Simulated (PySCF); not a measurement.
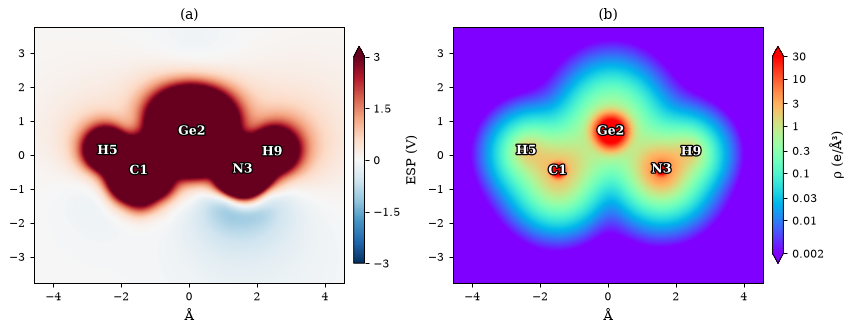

Figure. CH₇GeN (SMILES [CH3][GeH2][NH2]). (a) electrostatic potential; (b) total electron density on the plane of atoms C1, Ge2 and N3.

Geometry: PBE0-D3(BJ)/pcseg-1.

Computed with Gaussian-basis quantum chemistry of an isolated molecule with PySCF, energy and nuclear gradient, functional PBE0 (PySCF 2.14.0).

```xyz
10

C    -1.0001   -0.4537   -0.4410
Ge   -0.6903    1.0205    0.7979
N    -2.0136    2.2934    0.4617
H    -0.8664   -0.1176   -1.4756
H    -0.2994   -1.2748   -0.2531
H    -2.0239   -0.8246   -0.3239
H     0.7539    1.5578    0.6282
H    -0.8893    0.5946    2.2630
H    -2.0226    3.0406    1.1523
H    -1.9121    2.7341   -0.4500
```

### What does the map show?

- Atoms in the plane: C, Ge, N and H.
- Ge–N (1.87 Å): the density is about 0.93 e/Å³ at the midpoint.
- C–Ge (1.95 Å): the density is about 0.88 e/Å³ at the midpoint.
- N–H (1.02 Å): the density is about 2.8 e/Å³ at the midpoint.
- C–H (1.10 Å): ρ at the midpoint is about 1.9 e/Å³.
- Outside the dense part of the molecule the potential is most negative (−1.1 V) near N3.

Time and hardware: the PySCF run behind this (10 atoms in its input) took 26 s on 2 threads of Arm Neoverse V1. The host was shared, so the time is rough.
